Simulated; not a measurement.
## Electronic structure of C₂H₈AlNO in real space

Input file:

```
crystal:
  periodic: [false, false, false]
  atoms:
    - { symbol: Al, position_ang: [0.2012, -0.5667, -0.2321] }
    - { symbol: O, position_ang: [1.4451, 0.8837, -1.2836] }
    - { symbol: "N", position_ang: [-0.5202, 0.9194, 0.279] }
    - { symbol: C, position_ang: [-1.2753, 1.6729, 1.2516] }
    - { symbol: H, position_ang: [0.5346, 1.2784, -0.4706] }
    - { symbol: C, position_ang: [0.631, -2.5012, -0.4575] }
    - { symbol: H, position_ang: [1.28, 1.3083, -2.1234] }
    - { symbol: H, position_ang: [-1.8277, 2.4745, 0.7466] }
    - { symbol: H, position_ang: [-2.0048, 1.0488, 1.7756] }
    - { symbol: H, position_ang: [-0.6293, 2.1346, 2.007] }
    - { symbol: H, position_ang: [1.0212, -2.9219, 0.4751] }
    - { symbol: H, position_ang: [-0.2496, -3.088, -0.7366] }
    - { symbol: H, position_ang: [1.3938, -2.6428, -1.2309] }
magnetization:
  spin_polarized: true
basis:
  gaussian: { orbitals: def2-SVP }
hamiltonian:
  xc: pbe
relax:
  f_tol: 0.15
  max_steps: 25
  restrain:
    - { distance: [4, 1], at: 2.27, k: 30.0 }
    - { distance: [0, 1], at: 1.87, k: 30.0 }
    - { distance: [4, 2], at: 1.02, k: 30.0 }
output:
  orbitals: {}
```

Launched as:

```sh
dft run input.yaml --threads 4 --pin off --max-ram 5120MiB --backend cpu --events-out ev --progress --plain --runs-dir out
```

The fields are those of the run's last geometry, not of the input's.

Not at a stationary point (largest force 1.6 eV/Å).

The calculation used an electronic-structure code, UKS PBE/def2-SVP.

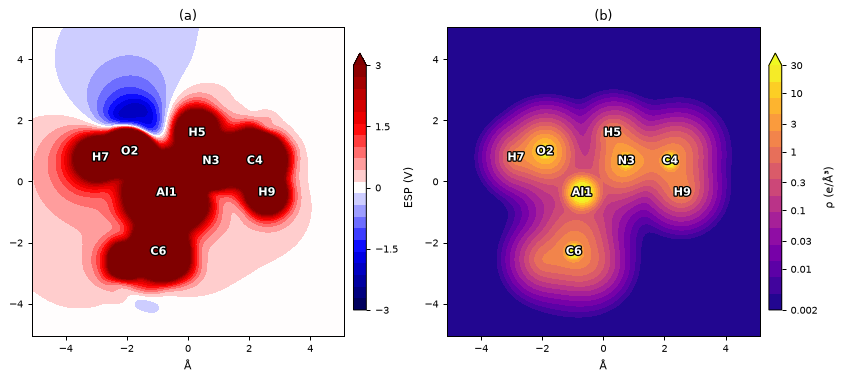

Figure 1. (a) electrostatic potential; (b) electron density on the plane of atoms O2, Al1 and C6.

**What do the fields say about this system?**

Atoms in the plane: Al, O, N, C and H.
C–N (1.44 Å): ρ at the midpoint is about 1.9 e/Å³.
Al–N (1.77 Å): the density is about 0.8 e/Å³ at the midpoint.
Al–O (1.82 Å): the density is about 0.67 e/Å³ at the midpoint.
C–Al (1.96 Å): ρ is about 0.7 e/Å³ halfway.
O–H (0.97 Å): ρ at the midpoint is about 3.5 e/Å³.
In this plane, outside the dense part of the molecule, the potential is most negative (−2.1 V) near O2.

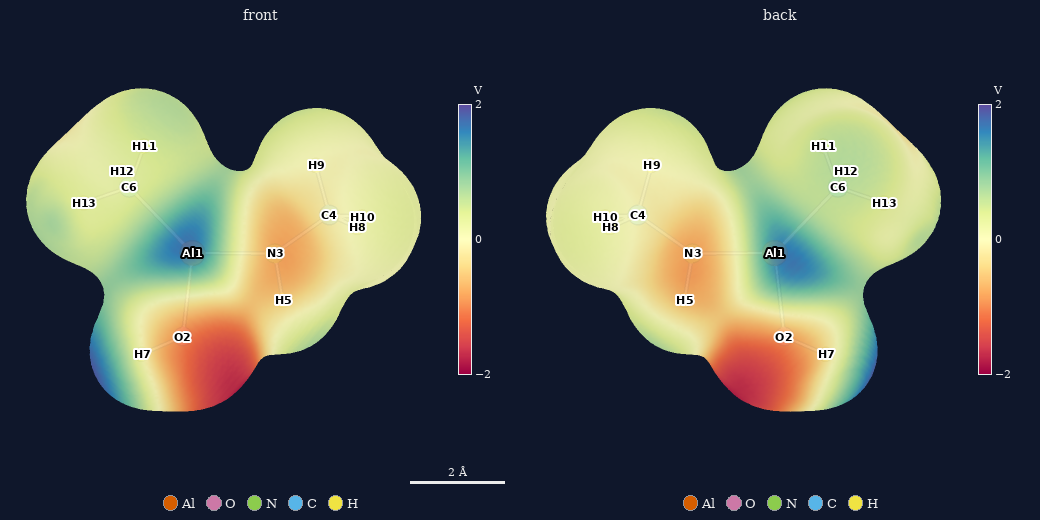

Figure 2. The electrostatic potential painted on the density surface at 0.002 e/bohr³, seen from the front and from behind; the colour scale runs from red (negative) to blue (positive).

**Where is the surface potential most negative and most positive?**

The most negative region (about −1.7 V, or −39 kcal/mol for a unit charge) lies over O2, the most positive (about +1.8 V, or +42 kcal/mol for a unit charge) over H7. O2 is a likely acceptor of a hydrogen bond.

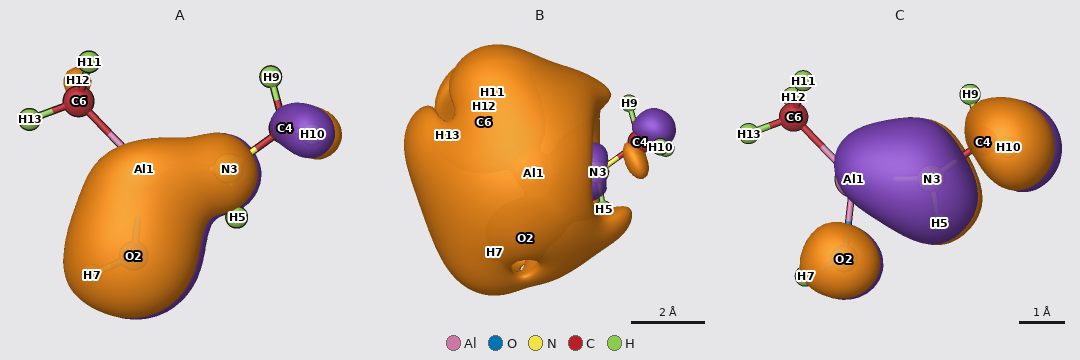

Figure 3. Three frontier orbitals at ±0.05 Å⁻³ᐟ² (orange and purple are the two phases), in no order.

**Which picture is the HOMO−1, the HOMO and the LUMO?**

A is the HOMO−1 (−6.43 eV). It lies mainly on O2 (about 75 %); largely a lone pair of O2. C is the HOMO (−4.81 eV). Its weight (Hirshfeld) is mainly on N3 (about 55 %), O2 (about 10 %) and C4 (about 10 %). B is the LUMO (−0.52 eV). Its weight (Hirshfeld) is mainly on Al1 (about 45 %), C6 (about 15 %), O2 (about 10 %) and H7 (about 5 %).

**What is the HOMO–LUMO gap?**

4.29 eV between the orbital energies.

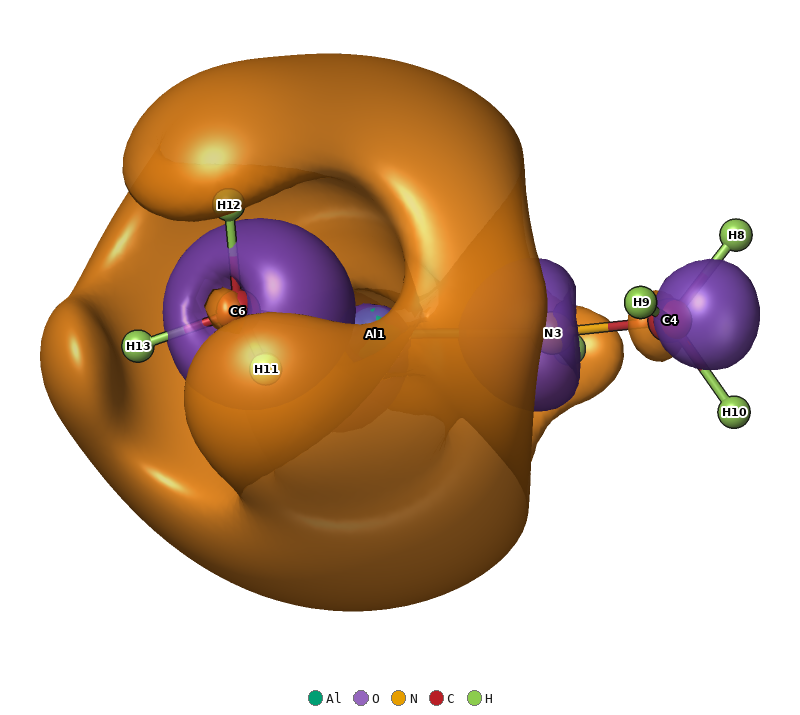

Figure 4. The LUMO at ±0.06 Å⁻³ᐟ² (orange and purple are the two phases), seen from one side.

**What is the character of this orbital?**

Its weight (Hirshfeld) is mainly on Al1 (about 45 %), C6 (about 15 %), O2 (about 10 %) and H7 (about 5 %). Its energy is −0.52 eV.

The PBE/def2-SVP relaxation behind this (13 atoms in its input) took 67 s of wall time on 4 threads of Arm Neoverse N1, with a peak memory of 0.19 GiB. The host was shared with other jobs. The program was a development build.
